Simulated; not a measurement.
# How bonds meet in 67SiO₂–13Li₂O–10Na₂O–10SrO (mol %) glass

A 67SiO₂–13Li₂O–10Na₂O–10SrO (mol %) glass at 2.68 g/cm³. The cell comes from a melt at 4000 K, run with the pair potential of Pedone and co-workers (2006) and cooled to 300 K at 25 K/ps; the structure is a snapshot at 300 K.

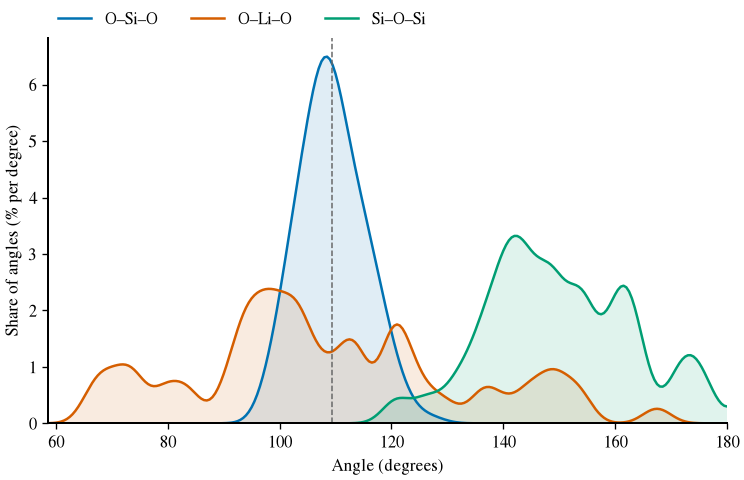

The O–Si–O angles average 109.4° with a standard deviation of 5.7°; every Si atom has four neighbours, and a regular tetrahedron has 109.5° (dashed). The O–Li–O angles average 108.6° with a standard deviation of 23.9°; 6 of the 10 Li atoms have four neighbours, 2 three and 2 five, counted to 2.7 Å. The Si–O–Si angles average 149.7° with a standard deviation of 12.9°. The curves are smoothed by 2.5°.

Unless a measurement is named, the values are calculated.

Run time: 12 s on 8 threads of Arm Neoverse V2, shared host (SCF, PBE, Na8Sr4Li10Si26O65, 113 atoms, k-mesh 1×1×1, cutoff 420 eV).
